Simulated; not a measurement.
**Nudged elastic band, with input and output: C3H9B (part 2 of 2)**

C3H9B; RKS revPBE/def2-SVP. It belongs to a series of runs on one base structure; here: band between the two ends.

Geometry of the input (Å):
```
B  -0.2435  0.7552  0.1503
C  0.4145  -0.6724  0.0238
C  -0.2739  -1.8738  0.6977
C  0.0889  1.9541  -0.8183
H  0.9243  1.7871  -1.5289
H  -1.0353  0.9637  1.0652
H  0.6917  -0.8983  -1.0315
H  1.4110  -0.4866  0.5109
H  0.3441  -2.7954  0.6547
H  -0.4947  -1.6681  1.7658
H  -1.2428  -2.1079  0.2082
H  0.2491  2.9101  -0.2734
H  -0.8335  2.1322  -1.4247
```

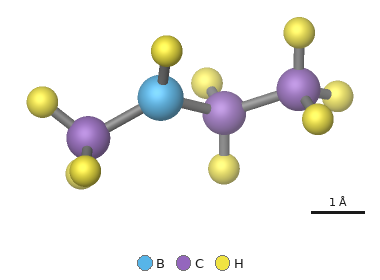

*The input geometry (ball-and-stick view, seen at a tilt).*

**What the program printed, continued**
```
NEB iter  36: max|band force component| = 2.287e-1 eV/Å  barrier→ = 2.4331 eV  barrier← = 0.4526 eV  CI = image 4  Δτ_max = 0.0239 Å  (131 SCF iters)
the calculation of the forces begins
reference -3928.07551608 eV, -144.3541126707 hartree; 16, 16 occupied and 85, 85 virtual orbitals, 1150 factors
1150 factors; their error is unknown
mean field evaluation 1472: about -3927.6985 eV, gradient 3.7e-2 eV
mean field -3927.65277878 eV, -144.3385773616 hartree, gradient 2.1e-5 eV, S^2 0.000000; 1 other end points of the search recorded, 0 dependent functions left out
the calculation of the forces begins
reference -3927.65282296 eV, -144.3385789852 hartree; 16, 16 occupied and 85, 85 virtual orbitals, 1150 factors
NEB iter  37: max|band force component| = 3.707e-2 eV/Å  barrier→ = 2.4326 eV  barrier← = 0.4521 eV  CI = image 4  Δτ_max = 0.0000 Å  (264 SCF iters)
```

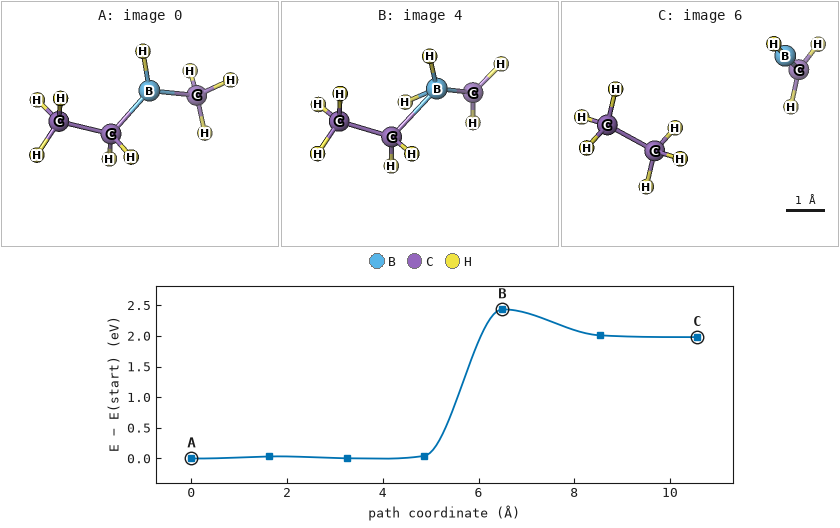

*Images of the last band (counted from 0; ball-and-stick, seen at a tilt) above the energy along the path; the line is a cubic interpolation that uses the forces.*

The highest image is number 4, 2.433 eV above the start and 0.452 eV above the end (the climbing image); the end lies 1.981 eV above the start. The path is 10.57 Å long. The band converged in 37 iterations.

```
Total energy: -3927.65282296 eV, -144.3385789852 hartree
Atom 0 at    -0.252680     1.062838     0.284413 Å, force     0.042019    -0.027154     0.014496 eV/Å
Atom 1 at     0.582233    -0.503518     0.038585 Å, force    -0.022855     0.012582    -0.012731 eV/Å
Atom 2 at    -0.155807    -1.762156     0.507872 Å, force     0.001093    -0.015163     0.011164 eV/Å
Atom 3 at    -0.110331     2.079060    -0.756459 Å, force    -0.024261     0.017037     0.009065 eV/Å
Atom 4 at    -0.416639     0.252092    -0.687680 Å, force     0.000944     0.007313    -0.016450 eV/Å
Atom 5 at    -0.904602     1.049924     1.305665 Å, force    -0.013573     0.005853     0.006157 eV/Å
Atom 6 at     1.094572    -0.655508    -0.936614 Å, force     0.004331    -0.000547     0.001554 eV/Å
Atom 7 at     1.389013    -0.223521     0.749983 Å, force    -0.000686     0.009511    -0.005003 eV/Å
Atom 8 at     0.540638    -2.621551     0.593599 Å, force     0.000201     0.002438     0.000639 eV/Å
Atom 9 at    -0.624731    -1.604924     1.499564 Å, force    -0.000908    -0.000437    -0.000196 eV/Å
Atom 10 at    -0.962443    -2.056067    -0.195776 Å, force     0.001591     0.000883    -0.002018 eV/Å
Atom 11 at     0.438331     1.923138    -1.702872 Å, force     0.005647    -0.011272     0.002451 eV/Å
Atom 12 at    -0.617551     3.060193    -0.700280 Å, force     0.006457    -0.001044    -0.009128 eV/Å
Dipole moment:     0.164439    -0.379173    -0.128072 e Å
this run last wrote the band of iteration 37 to [file]
```

**The last band as extended XYZ (Å, eV, eV/Å)**
```
13
Properties=species:S:1:pos:R:3:forces:R:3 image=0 energy=-3930.08541
B    -0.2435    0.7552    0.1503   -0.0058   0.0058  -0.0052
C     0.4145   -0.6724    0.0238    0.0066   0.0006  -0.0025
C    -0.2739   -1.8738    0.6977   -0.0030  -0.0066   0.0027
C     0.0889    1.9541   -0.8183   -0.0099   0.0198   0.0002
H     0.9243    1.7871   -1.5289   -0.0031   0.0010   0.0019
H    -1.0353    0.9637    1.0652    0.0001   0.0010   0.0025
H     0.6917   -0.8983   -1.0315    0.0001   0.0004   0.0000
H     1.4110   -0.4866    0.5109   -0.0011  -0.0019  -0.0002
H     0.3441   -2.7954    0.6547   -0.0009   0.0023  -0.0002
H    -0.4947   -1.6681    1.7658    0.0005  -0.0005  -0.0008
H    -1.2428   -2.1079    0.2082    0.0014   0.0009   0.0009
H     0.2491    2.9101   -0.2734   -0.0021  -0.0161  -0.0100
H    -0.8335    2.1322   -1.4247    0.0171  -0.0066   0.0106
13
Properties=species:S:1:pos:R:3:forces:R:3 image=1 energy=-3930.05291
B    -0.3474    0.7400    0.1117    0.0016   0.0006   0.0021
C     0.4686   -0.6127    0.1088   -0.0010  -0.0015  -0.0006
C    -0.2100   -1.8738    0.6816   -0.0002   0.0008  -0.0006
C    -0.0564    1.9193   -0.8975    0.0007   0.0000   0.0008
H     0.1385    1.5775   -1.9366    0.0104  -0.0020   0.0015
H    -1.1645    0.9099    1.0118    0.0043   0.0022   0.0053
H     0.9456   -0.8231   -0.8745   -0.0028  -0.0005  -0.0021
H     1.3310   -0.3339    0.7741    0.0013  -0.0019  -0.0029
H     0.4975   -2.7237    0.7815   -0.0017  -0.0009  -0.0021
H    -0.6469   -1.6806    1.6834    0.0016   0.0001   0.0005
H    -1.0394   -2.2163    0.0275   -0.0023   0.0015   0.0013
H     0.8999    2.3917   -0.5632   -0.0068   0.0073   0.0057
H    -0.8165    2.7255   -0.9089   -0.0051  -0.0058  -0.0088
13
Properties=species:S:1:pos:R:3:forces:R:3 image=2 energy=-3930.08223
B    -0.4336    0.6795    0.0137   -0.0029   0.0017   0.0024
C     0.4770   -0.6088    0.0881    0.0032   0.0024   0.0012
C    -0.0680   -1.8684    0.7856   -0.0016  -0.0004  -0.0009
C    -0.0553    1.9437   -0.8507    0.0030  -0.0013  -0.0029
H    -0.7850    1.9912   -1.6949   -0.0064  -0.0021   0.0041
H    -1.4808    0.7204    0.6537    0.0042   0.0007  -0.0014
H     0.8579   -0.8435   -0.9349    0.0029   0.0014   0.0020
H     1.4021   -0.2459    0.6082    0.0000  -0.0011   0.0040
H     0.6808   -2.6871    0.8294   -0.0009   0.0001  -0.0006
H    -0.3817   -1.6493    1.8276   -0.0021  -0.0004  -0.0016
H    -0.9606   -2.2676    0.2596    0.0008   0.0013  -0.0028
H     0.9631    1.9430   -1.2908   -0.0010  -0.0025  -0.0047
H    -0.2159    2.8928   -0.2946    0.0009   0.0001   0.0011
13
Properties=species:S:1:pos:R:3:forces:R:3 image=3 energy=-3930.04201
B    -0.1564    0.8186    0.3007    0.0137  -0.0246   0.0031
C     0.6497   -0.5362    0.1771   -0.0024  -0.0065   0.0155
C    -0.1225   -1.8119    0.5840    0.0129  -0.0033   0.0105
C    -0.2251    1.8647   -0.8638   -0.0182  -0.0288  -0.0147
H    -1.0256    1.3706   -1.4763   -0.0688   0.1321  -0.0946
H    -0.8215    1.0017    1.3157    0.0088  -0.0074   0.0005
H     1.1146   -0.6628   -0.8260    0.0028  -0.0009   0.0124
H     1.5089   -0.3931    0.8817    0.0153  -0.0132   0.0139
H     0.5307   -2.7094    0.5984    0.0026  -0.0090   0.0054
H    -0.5789   -1.7089    1.5902    0.0080  -0.0113   0.0135
H    -0.9496   -2.0242   -0.1268    0.0050   0.0003   0.0113
H     0.6586    1.9066   -1.5333    0.0213  -0.0044   0.0155
H    -0.5828    2.8844   -0.6216   -0.0012  -0.0229   0.0078
13
Properties=species:S:1:pos:R:3:forces:R:3 image=4 energy=-3927.65278
B    -0.2527    1.0628    0.2844    0.0420  -0.0272   0.0145
C     0.5822   -0.5035    0.0386   -0.0229   0.0126  -0.0127
C    -0.1558   -1.7622    0.5079    0.0011  -0.0152   0.0112
C    -0.1103    2.0791   -0.7565   -0.0243   0.0170   0.0091
H    -0.4166    0.2521   -0.6877    0.0009   0.0073  -0.0164
H    -0.9046    1.0499    1.3057   -0.0136   0.0059   0.0062
H     1.0946   -0.6555   -0.9366    0.0043  -0.0005   0.0016
H     1.3890   -0.2235    0.7500   -0.0007   0.0095  -0.0050
H     0.5406   -2.6216    0.5936    0.0002   0.0024   0.0006
H    -0.6247   -1.6049    1.4996   -0.0009  -0.0004  -0.0002
H    -0.9624   -2.0561   -0.1958    0.0016   0.0009  -0.0020
H     0.4383    1.9231   -1.7029    0.0056  -0.0113   0.0025
H    -0.6176    3.0602   -0.7003    0.0065  -0.0010  -0.0091
13
Properties=species:S:1:pos:R:3:forces:R:3 image=5 energy=-3928.07547
B    -0.6475    2.0008    0.3868    0.0135   0.0255   0.0144
C     0.6203   -0.9385   -0.1593    0.0006  -0.0067  -0.0018
C    -0.0808   -2.1164    0.5272    0.0030  -0.0144  -0.0013
C    -0.2707    2.7094   -0.7576   -0.0017   0.0181  -0.0123
H    -0.1195   -0.2295   -0.5923    0.0116  -0.0126   0.0009
H    -0.9889    1.4531    1.3940   -0.0188   0.0134  -0.0058
H     1.2662   -1.2685   -0.9995    0.0034  -0.0190  -0.0050
H     1.2665   -0.3745    0.5455   -0.0008  -0.0056  -0.0067
H     0.6504   -2.8478    0.9299    0.0005  -0.0074   0.0073
H    -0.7114   -1.7792    1.3764   -0.0001  -0.0021  -0.0009
H    -0.7427   -2.6622   -0.1769    0.0029  -0.0151   0.0024
H     0.3587    2.3008   -1.5650   -0.0082   0.0066   0.0072
H    -0.6006    3.7525   -0.9094   -0.0060   0.0192   0.0016
13
Properties=species:S:1:pos:R:3:forces:R:3 image=6 energy=-3928.10490
B    -0.6555    2.7570    0.4828    0.0076   0.0098  -0.0183
C     0.8100   -1.3380   -0.0856    0.0052   0.0055  -0.0021
C    -0.0889   -2.4535    0.4633   -0.0026   0.0006   0.0011
C    -0.5219    3.2161   -0.8285   -0.0121   0.0064  -0.0105
H     0.2150   -0.5315   -0.5637   -0.0049   0.0007  -0.0034
H    -0.7710    2.3699    1.6082   -0.0035  -0.0093   0.0210
H     1.5181   -1.7212   -0.8501    0.0000   0.0020   0.0003
H     1.4172   -0.8693    0.7174    0.0042  -0.0014   0.0022
H     0.5049   -3.2614    0.9395    0.0058  -0.0057   0.0042
H    -0.7961   -2.0706    1.2285   -0.0041   0.0027   0.0033
H    -0.6961   -2.9214   -0.3394   -0.0047  -0.0030  -0.0061
H     0.2395    2.8222   -1.5242   -0.0066   0.0065   0.0059
H    -1.1752    4.0018   -1.2483    0.0157  -0.0149   0.0025
```

**Key numbers**

| quantity | value |
| --- | --- |
| outcome | converged |
| highest image above the start | 2.433 eV |
| highest image above the end | 0.452 eV |
| wall time | 4 min (CPU time 7.6 min) |
| peak memory | 0.15 GiB |

**Notes**

Whether the highest image is a saddle point, and of what order, was not checked.

Hardware used: 2 threads of Intel Xeon Platinum 8488C (Sapphire Rapids). The host was shared, and the program was a development build.
